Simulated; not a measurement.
**Molecular dynamics, with input and output: Ir₁₆B (part 1 of 4)**

System: Ir₁₆B (slab, 17 atoms in the cell).
Method: DFT PBEsol, scalar-relativistic, plane waves, PAW, PAW set soft_1, no spin polarisation.

The input holds or restrains some coordinates. It belongs to a series of runs on one base structure; here: dynamics from the last frame of the run before.

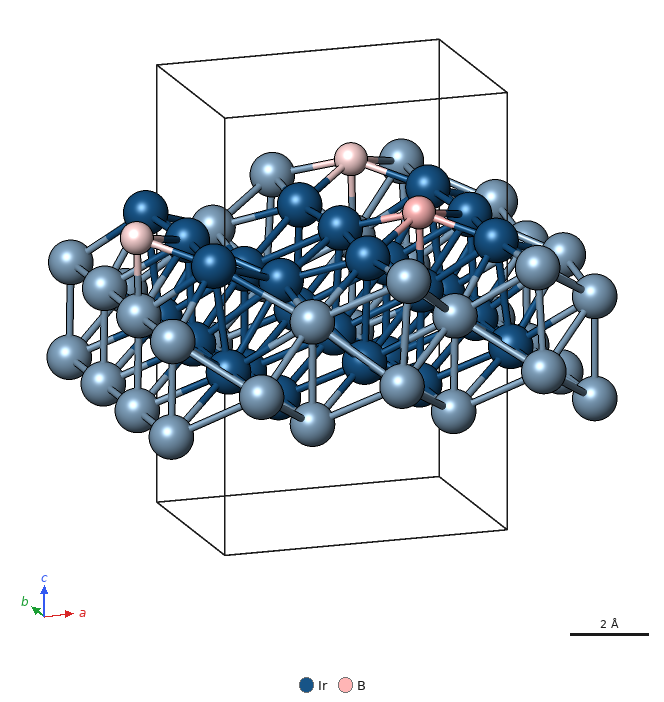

The starting structure (ball-and-stick view of the cell of the calculation, with the vacuum cut short, seen slightly off an axis; neighbours outside the cell are drawn fainter). An atom can appear more than once, as a periodic image.

Input
```yaml
crystal:
  lattice:
    - [7.68, 0.0, 0.0]
    - [0.0, 5.43058, 0.0]
    - [0.0, 0.0, 15.072935]
  atoms:
    - { symbol: Ir, position: [0.25, 0.25, 0.0663441] }
    - { symbol: Ir, position: [0.75, 0.25, 0.0663441] }
    - { symbol: Ir, position: [0.25, 0.75, 0.0663441] }
    - { symbol: Ir, position: [0.75, 0.75, 0.0663441] }
    - { symbol: Ir, position: [0.01094023, -0.00701148, 0.14688466] }
    - { symbol: Ir, position: [0.49436521, -0.00109228, 0.14180144] }
    - { symbol: Ir, position: [0.00693302, 0.49038948, 0.14977325] }
    - { symbol: Ir, position: [0.49977305, 0.4703562, 0.14885868] }
    - { symbol: Ir, position: [0.2537183, 0.22700067, 0.27556616] }
    - { symbol: Ir, position: [0.75612796, 0.25301151, 0.23387272] }
    - { symbol: Ir, position: [0.2465407, 0.73666379, 0.24898671] }
    - { symbol: Ir, position: [0.75583846, 0.75359049, 0.23499098] }
    - { symbol: Ir, position: [-0.03807859, 0.00565853, 0.33557658] }
    - { symbol: Ir, position: [0.49679984, -0.03745694, 0.32935063] }
    - { symbol: Ir, position: [-0.00421631, 0.53506289, 0.32999264] }
    - { symbol: Ir, position: [0.51966101, 0.45745203, 0.33519178] }
    - { symbol: B, position: [0.73630159, 0.20059563, 0.37708156] }
basis:
  ecutwfc: 420.0
kpoints:
  mp_grid: { grid: [2, 3, 1] }
hamiltonian:
  xc: pbesol
  pseudopotentials: { kind: paw, paw: { folder: soft_1 } }
scf:
  occupations: { method: fermi_dirac, width: 0.1 }
  lower_state_search: "off"
md:
  timestep: 1
  n_steps: 170
  ensemble: nve
  temperature: 1000.0
  initial_velocities: maxwell_boltzmann
  seed: 738285
  constraints: [{ sites: [0, 1, 2, 3] }]
```

Run on 4 threads of Arm Neoverse V2, 24 GiB of memory available, shared host.

Launch command:
```bash
dft run input.yaml --threads 4 --pin off --max-ram 10240MiB --backend cpu --events-out ev --progress --plain --runs-dir out
```

The program's output
```
Warning: md: disabling space-group detection — thermal motion breaks the input geometry's symmetry, so no spatial operation reduces the k-mesh or symmetrises the density; time reversal is kept, so that k and −k are solved as one point where they differ and the mesh holds both, and exact exchange and, on two spinor components, a DFT+U term hold to it where the run has them: on two components no moment then forms, and a state that bears one, which a typed moment (crystal.atoms[].spin; refused beside efield: under a hybrid functional) reaches, can lie lower, under hf by electronvolts; crystal.symmetry.detect: false (a key that needs symmetry detection or time reversal refuses this as the deck is read) with time_reversal: false beside it drops time reversal too
Warning: [file] the record states the generating functional pbe (its physics header spells it `PBE`), which answers neither for hamiltonian.xc's functional nor for the pbesol family's — results may be inconsistent (PPs are generated against a specific XC)
Warning: [file] the record states the generating functional pbe (its physics header spells it `PBE`), which answers neither for hamiltonian.xc's functional nor for the pbesol family's — results may be inconsistent (PPs are generated against a specific XC)
Engine: dft, aarch64-unknown-linux-gnu
Pseudopotentials: kind: paw
Pseudopotential: Ir, paw, valence charge 17, recommended cutoff 420 eV (normal), [file]
Pseudopotential: B, paw, valence charge 3, recommended cutoff 420 eV (normal), [file]
Functional definition: PBEsol
  exchange = pbesol_x
  correlation = pbesol_c
Crystal: 17 atoms, lattice volume = 628.645 Å³
Basis set: ecut = 420 eV, 12225 PW (Γ), exchange–correlation on 108×80×216 points (8 copies of the dense FFT grid, shifted against one another)
Bands: 165, of which v1, the nominal top of the filled ones, is band 138 counted from 1 (137 counted from 0)
Symmetry: 1 space group operations
k-points: 4 of 6 (time reversal used)
Non-local potential: Ir, projectors of the file, l = 0: 3, l = 1: 2, l = 2: 2, l = 3: 1
Non-local potential: B, projectors of the file, l = 0: 2, l = 1: 2, l = 2: 1
PAW form: soft (Blöchl's): semilocal exchange-correlation on the pseudo side does not see the compensation charge
PAW frozen core: Ir, regenerated for the run's functional, and the local potential with it (the file was generated under x = pbe(κ = 0.804, μ = 0.2195149727645171), c = pbe(β = 0.06672455060314922))
PAW frozen core: B, regenerated for the run's functional, and the local potential with it (the file was generated under x = pbe(κ = 0.804, μ = 0.2195149727645171), c = pbe(β = 0.06672455060314922))
PAW one-centre angular grid: Ir, 590 points (default); XC on 64 Gauss nodes
PAW one-centre angular grid: B, 110 points (default); XC on 64 Gauss nodes
Initial density: superposition of atomic densities (neutral atoms: chi_scale 0, normalization atom)
Initial wavefunctions: pseudopotential atomic-orbital guess
Functional: x = pbesol(κ = 0.804, μ = 0.12345679012345678), c = pbesol(β = 0.046)
SCF iter   1: F=—  HF=-188944.528939 eV  |F-HF|=—  |Δ(HF+E_count)|=         —  Δρ=3.38e-2  dr2=1.39e1  ethr=3.10e-3  ⟨swp⟩=7.5  Hψ=2832  notcnv=0  defer=6
preconditioner: auto → LDOS  [metal: Δε(μ)=0.021 eV  Ē_g=5.748 eV  σ=0.100 eV  W_gap=0.05  n_scr=138 (ndim 8)  ℏωp=18.0 eV  f_vac=0.509  D(μ)=26.86/eV (n_scr^D=234)  β→1.0]
SCF iter   2: F=—  HF=-188943.912086 eV  |F-HF|=—  |Δ(HF+E_count)|=   6.17e-1  Δρ=2.91e-2  dr2=1.01e1  ethr=3.10e-3  ⟨swp⟩=3.5  Hψ=1734  notcnv=0  defer=14
SCF iter   3: F=—  HF=-188941.413171 eV  |F-HF|=—  |Δ(HF+E_count)|=    2.50e0  Δρ=5.17e-3  dr2=5.38e-1  ethr=3.10e-3  ⟨swp⟩=3.0  Hψ=1232  notcnv=0  defer=14
SCF iter   4: F=—  HF=-188941.304168 eV  |F-HF|=—  |Δ(HF+E_count)|=   1.09e-1  Δρ=1.74e-3  dr2=4.63e-2  ethr=1.96e-4  ⟨swp⟩=2.8  Hψ=1185  notcnv=0  defer=14
SCF iter   5: F=—  HF=-188941.300127 eV  |F-HF|=—  |Δ(HF+E_count)|=   4.04e-3  Δρ=7.65e-4  dr2=7.87e-3  ethr=1.68e-5  ⟨swp⟩=2.2  Hψ=1080  notcnv=0  defer=14
SCF iter   6: F=—  HF=-188941.300435 eV  |F-HF|=—  |Δ(HF+E_count)|=   3.08e-4  Δρ=3.79e-4  dr2=2.34e-3  ethr=2.86e-6  ⟨swp⟩=2.8  Hψ=1133  notcnv=0  defer=14
SCF iter   7: F=—  HF=-188941.300235 eV  |F-HF|=—  |Δ(HF+E_count)|=   2.00e-4  Δρ=1.25e-4  dr2=2.04e-4  ethr=8.49e-7  ⟨swp⟩=2.2  Hψ=1022  notcnv=0  defer=14
SCF iter   8: F=—  HF=-188941.300251 eV  |F-HF|=—  |Δ(HF+E_count)|=   1.67e-5  Δρ=5.63e-5  dr2=3.23e-5  ethr=7.40e-8  ⟨swp⟩=2.5  Hψ=1050  notcnv=0  defer=14
SCF iter   9: F=—  HF=-188941.300259 eV  |F-HF|=—  |Δ(HF+E_count)|=   7.47e-6  Δρ=2.01e-5  dr2=7.35e-6  ethr=1.18e-8  ⟨swp⟩=2.0  Hψ=948  notcnv=0  defer=14
SCF iter  10: F=—  HF=-188941.300898 eV  |F-HF|=—  |Δ(HF+E_count)|=   6.39e-4  Δρ=8.03e-6  dr2=9.39e-7  ethr=2.67e-9  ⟨swp⟩=2.0  Hψ=866  notcnv=0  defer=14
SCF iter  11: F=—  HF=-188941.300898 eV  |F-HF|=—  |Δ(HF+E_count)|=   1.65e-8  Δρ=3.31e-6  dr2=1.51e-7  ethr=3.41e-10  ⟨swp⟩=2.0  Hψ=965  notcnv=0  defer=14
SCF iter  12: F=—  HF=-188941.300898 eV  |F-HF|=—  |Δ(HF+E_count)|=   2.76e-9  Δρ=1.20e-6  dr2=2.82e-8  ethr=5.51e-11  ⟨swp⟩=2.8  Hψ=1058  notcnv=0  defer=14
SCF iter  13: F=-188941.300898 eV  HF=-188941.300898 eV  |F-HF|=4.37e-9  |Δ(HF+E_count)|=   7.28e-9  Δρ=5.26e-7  dr2=2.24e-9  ethr=6.18e-12  ⟨swp⟩=5.0  Hψ=2291  notcnv=0
SCF 1 converged in 13 iterations: F = -188941.300898 eV  dr2 = 2.24e-9
  greatest PAW one-centre occupation: 1.000 electrons in one spin orbital (limit 2), on the Ir atom at site 9 (counted from 0), in its partial waves of l = 0
md step     0: t =     0.00 fs  T =  1000.0 K  F+E_penalty+E_count = -188941.30089817 eV  E_kin = 1.680380 eV  conserved = -188939.62051819 eV  (13 SCF iters)
Initial density: handed on by an earlier stage of this run
Initial wavefunctions: those handed on with the density
iter 1 solved again at ethr=8.01e-7 eV; its pass at ethr=3.10e-3 eV (dr2=2.20e-3 eV) is discarded
SCF iter   1: F=—  HF=-188941.275018 eV  |F-HF|=—  |Δ(HF+E_count)|=         —  Δρ=4.50e-4  dr2=1.49e-3  ethr=8.01e-7  ⟨swp⟩=3.8  Hψ=2972  notcnv=0
preconditioner: auto → LDOS  [metal: Δε(μ)=0.011 eV  Ē_g=5.521 eV  σ=0.100 eV  W_gap=0.03  n_scr=138 (ndim 8)  ℏωp=18.0 eV  f_vac=0.516  D(μ)=28.27/eV (n_scr^D=250)  β→1.0]
SCF iter   2: F=—  HF=-188941.274952 eV  |F-HF|=—  |Δ(HF+E_count)|=   6.57e-5  Δρ=2.42e-4  dr2=5.73e-4  ethr=5.43e-7  ⟨swp⟩=2.0  Hψ=959  notcnv=0
SCF iter   3: F=—  HF=-188941.274825 eV  |F-HF|=—  |Δ(HF+E_count)|=   1.27e-4  Δρ=8.34e-5  dr2=1.03e-4  ethr=2.08e-7  ⟨swp⟩=3.2  Hψ=1284  notcnv=0
SCF iter   4: F=—  HF=-188941.274791 eV  |F-HF|=—  |Δ(HF+E_count)|=   3.44e-5  Δρ=2.91e-5  dr2=9.61e-6  ethr=3.76e-8  ⟨swp⟩=2.8  Hψ=1146  notcnv=0
SCF iter   5: F=—  HF=-188941.275425 eV  |F-HF|=—  |Δ(HF+E_count)|=   6.34e-4  Δρ=9.96e-6  dr2=1.14e-6  ethr=3.50e-9  ⟨swp⟩=2.2  Hψ=1020  notcnv=0
SCF iter   6: F=—  HF=-188941.275425 eV  |F-HF|=—  |Δ(HF+E_count)|=   5.58e-8  Δρ=4.16e-6  dr2=2.10e-7  ethr=4.13e-10  ⟨swp⟩=2.0  Hψ=968  notcnv=0
SCF iter   7: F=—  HF=-188941.275425 eV  |F-HF|=—  |Δ(HF+E_count)|=   7.28e-9  Δρ=1.64e-6  dr2=3.69e-8  ethr=7.64e-11  ⟨swp⟩=2.0  Hψ=963  notcnv=0
SCF iter   8: F=-188941.275425 eV  HF=-188941.275425 eV  |F-HF|=1.75e-10  |Δ(HF+E_count)|=  8.15e-10  Δρ=6.17e-7  dr2=5.02e-9  ethr=6.18e-12  ⟨swp⟩=5.0  Hψ=2355  notcnv=0
SCF 2 converged in 8 iterations: F = -188941.275425 eV  dr2 = 5.02e-9
md step     1: t =     1.00 fs  T =   984.8 K  F+E_penalty+E_count = -188941.27542460 eV  E_kin = 1.654898 eV  conserved = -188939.62052612 eV  (8 SCF iters)
[... from here on the SCF iterations and repeated set-up lines of each step are left out, up to the last step ...]
md step     2: t =     2.00 fs  T =   969.3 K  F+E_penalty+E_count = -188941.24931695 eV  E_kin = 1.628782 eV  conserved = -188939.62053491 eV  (8 SCF iters)
md step     3: t =     3.00 fs  T =   953.3 K  F+E_penalty+E_count = -188941.22244885 eV  E_kin = 1.601905 eV  conserved = -188939.62054409 eV  (8 SCF iters)
md step     4: t =     4.00 fs  T =   936.8 K  F+E_penalty+E_count = -188941.19468799 eV  E_kin = 1.574135 eV  conserved = -188939.62055326 eV  (8 SCF iters)
md step     5: t =     5.00 fs  T =   919.6 K  F+E_penalty+E_count = -188941.16590321 eV  E_kin = 1.545341 eV  conserved = -188939.62056212 eV  (2 SCF iters)
md step     6: t =     6.00 fs  T =   901.8 K  F+E_penalty+E_count = -188941.13597225 eV  E_kin = 1.515402 eV  conserved = -188939.62057008 eV  (3 SCF iters)
md step     7: t =     7.00 fs  T =   883.3 K  F+E_penalty+E_count = -188941.10479028 eV  E_kin = 1.484214 eV  conserved = -188939.62057654 eV  (3 SCF iters)
md step     8: t =     8.00 fs  T =   863.9 K  F+E_penalty+E_count = -188941.07227887 eV  E_kin = 1.451698 eV  conserved = -188939.62058082 eV  (2 SCF iters)
md step     9: t =     9.00 fs  T =   843.7 K  F+E_penalty+E_count = -188941.03839558 eV  E_kin = 1.417813 eV  conserved = -188939.62058237 eV  (3 SCF iters)
md step    10: t =    10.00 fs  T =   822.8 K  F+E_penalty+E_count = -188941.00314350 eV  E_kin = 1.382563 eV  conserved = -188939.62058053 eV  (8 SCF iters)
md step    11: t =    11.00 fs  T =   801.0 K  F+E_penalty+E_count = -188940.96658074 eV  E_kin = 1.346006 eV  conserved = -188939.62057476 eV  (3 SCF iters)
md step    12: t =    12.00 fs  T =   778.6 K  F+E_penalty+E_count = -188940.92882900 eV  E_kin = 1.308264 eV  conserved = -188939.62056475 eV  (3 SCF iters)
md step    13: t =    13.00 fs  T =   755.5 K  F+E_penalty+E_count = -188940.89008054 eV  E_kin = 1.269530 eV  conserved = -188939.62055007 eV  (3 SCF iters)
md step    14: t =    14.00 fs  T =   732.0 K  F+E_penalty+E_count = -188940.85060257 eV  E_kin = 1.230072 eV  conserved = -188939.62053053 eV  (3 SCF iters)
md step    15: t =    15.00 fs  T =   708.3 K  F+E_penalty+E_count = -188940.81073801 eV  E_kin = 1.190232 eV  conserved = -188939.62050632 eV  (3 SCF iters)
md step    16: t =    16.00 fs  T =   684.6 K  F+E_penalty+E_count = -188940.77090136 eV  E_kin = 1.150423 eV  conserved = -188939.62047803 eV  (3 SCF iters)
md step    17: t =    17.00 fs  T =   661.2 K  F+E_penalty+E_count = -188940.73156891 eV  E_kin = 1.111122 eV  conserved = -188939.62044660 eV  (3 SCF iters)
md step    18: t =    18.00 fs  T =   638.5 K  F+E_penalty+E_count = -188940.69326259 eV  E_kin = 1.072849 eV  conserved = -188939.62041346 eV  (3 SCF iters)
md step    19: t =    19.00 fs  T =   616.6 K  F+E_penalty+E_count = -188940.65652761 eV  E_kin = 1.036147 eV  conserved = -188939.62038016 eV  (2 SCF iters)
md step    20: t =    20.00 fs  T =   596.0 K  F+E_penalty+E_count = -188940.62190470 eV  E_kin = 1.001556 eV  conserved = -188939.62034878 eV  (8 SCF iters)
md step    21: t =    21.00 fs  T =   577.0 K  F+E_penalty+E_count = -188940.58989922 eV  E_kin = 0.969578 eV  conserved = -188939.62032151 eV  (3 SCF iters)
md step    22: t =    22.00 fs  T =   559.8 K  F+E_penalty+E_count = -188940.56094934 eV  E_kin = 0.940649 eV  conserved = -188939.62030021 eV  (3 SCF iters)
md step    23: t =    23.00 fs  T =   544.6 K  F+E_penalty+E_count = -188940.53539689 eV  E_kin = 0.915111 eV  conserved = -188939.62028634 eV  (3 SCF iters)
md step    24: t =    24.00 fs  T =   531.5 K  F+E_penalty+E_count = -188940.51346443 eV  E_kin = 0.893184 eV  conserved = -188939.62028080 eV  (3 SCF iters)
md step    25: t =    25.00 fs  T =   520.7 K  F+E_penalty+E_count = -188940.49524138 eV  E_kin = 0.874958 eV  conserved = -188939.62028354 eV  (2 SCF iters)
md step    26: t =    26.00 fs  T =   512.0 K  F+E_penalty+E_count = -188940.48068114 eV  E_kin = 0.860387 eV  conserved = -188939.62029427 eV  (4 SCF iters)
md step    27: t =    27.00 fs  T =   505.4 K  F+E_penalty+E_count = -188940.46960969 eV  E_kin = 0.849298 eV  conserved = -188939.62031196 eV  (3 SCF iters)
md step    28: t =    28.00 fs  T =   500.7 K  F+E_penalty+E_count = -188940.46174487 eV  E_kin = 0.841410 eV  conserved = -188939.62033460 eV  (2 SCF iters)
md step    29: t =    29.00 fs  T =   497.7 K  F+E_penalty+E_count = -188940.45672380 eV  E_kin = 0.836364 eV  conserved = -188939.62036000 eV  (3 SCF iters)
md step    30: t =    30.00 fs  T =   496.2 K  F+E_penalty+E_count = -188940.45413496 eV  E_kin = 0.833749 eV  conserved = -188939.62038603 eV  (8 SCF iters)
md step    31: t =    31.00 fs  T =   495.8 K  F+E_penalty+E_count = -188940.45355147 eV  E_kin = 0.833141 eV  conserved = -188939.62041093 eV  (3 SCF iters)
md step    32: t =    32.00 fs  T =   496.4 K  F+E_penalty+E_count = -188940.45456197 eV  E_kin = 0.834129 eV  conserved = -188939.62043306 eV  (3 SCF iters)
md step    33: t =    33.00 fs  T =   497.7 K  F+E_penalty+E_count = -188940.45679648 eV  E_kin = 0.836345 eV  conserved = -188939.62045115 eV  (3 SCF iters)
md step    34: t =    34.00 fs  T =   499.6 K  F+E_penalty+E_count = -188940.45994531 eV  E_kin = 0.839481 eV  conserved = -188939.62046456 eV  (3 SCF iters)
md step    35: t =    35.00 fs  T =   501.8 K  F+E_penalty+E_count = -188940.46377054 eV  E_kin = 0.843298 eV  conserved = -188939.62047288 eV  (2 SCF iters)
md step    36: t =    36.00 fs  T =   504.4 K  F+E_penalty+E_count = -188940.46811030 eV  E_kin = 0.847634 eV  conserved = -188939.62047651 eV  (3 SCF iters)
md step    37: t =    37.00 fs  T =   507.3 K  F+E_penalty+E_count = -188940.47287672 eV  E_kin = 0.852401 eV  conserved = -188939.62047613 eV  (3 SCF iters)
md step    38: t =    38.00 fs  T =   510.3 K  F+E_penalty+E_count = -188940.47804912 eV  E_kin = 0.857577 eV  conserved = -188939.62047224 eV  (3 SCF iters)
md step    39: t =    39.00 fs  T =   513.7 K  F+E_penalty+E_count = -188940.48366375 eV  E_kin = 0.863198 eV  conserved = -188939.62046562 eV  (3 SCF iters)
md step    40: t =    40.00 fs  T =   517.4 K  F+E_penalty+E_count = -188940.48980171 eV  E_kin = 0.869345 eV  conserved = -188939.62045708 eV  (8 SCF iters)
md step    41: t =    41.00 fs  T =   521.4 K  F+E_penalty+E_count = -188940.49657611 eV  E_kin = 0.876129 eV  conserved = -188939.62044746 eV  (2 SCF iters)
md step    42: t =    42.00 fs  T =   525.9 K  F+E_penalty+E_count = -188940.50411954 eV  E_kin = 0.883682 eV  conserved = -188939.62043763 eV  (3 SCF iters)
md step    43: t =    43.00 fs  T =   530.9 K  F+E_penalty+E_count = -188940.51257243 eV  E_kin = 0.892144 eV  conserved = -188939.62042820 eV  (3 SCF iters)
md step    44: t =    44.00 fs  T =   536.6 K  F+E_penalty+E_count = -188940.52207282 eV  E_kin = 0.901653 eV  conserved = -188939.62041964 eV  (3 SCF iters)
md step    45: t =    45.00 fs  T =   542.9 K  F+E_penalty+E_count = -188940.53274738 eV  E_kin = 0.912335 eV  conserved = -188939.62041252 eV  (3 SCF iters)
md step    46: t =    46.00 fs  T =   550.1 K  F+E_penalty+E_count = -188940.54470429 eV  E_kin = 0.924298 eV  conserved = -188939.62040664 eV  (2 SCF iters)
md step    47: t =    47.00 fs  T =   558.0 K  F+E_penalty+E_count = -188940.55802736 eV  E_kin = 0.937625 eV  conserved = -188939.62040277 eV  (3 SCF iters)
md step    48: t =    48.00 fs  T =   566.8 K  F+E_penalty+E_count = -188940.57277155 eV  E_kin = 0.952370 eV  conserved = -188939.62040147 eV  (3 SCF iters)
md step    49: t =    49.00 fs  T =   576.4 K  F+E_penalty+E_count = -188940.58895978 eV  E_kin = 0.968557 eV  conserved = -188939.62040247 eV  (2 SCF iters)
```

The PBEsol dynamics run behind this (17 atoms in its input) took 26 min (wall time) on 4 threads of Arm Neoverse V2. The machine was shared, and the program was a development build.
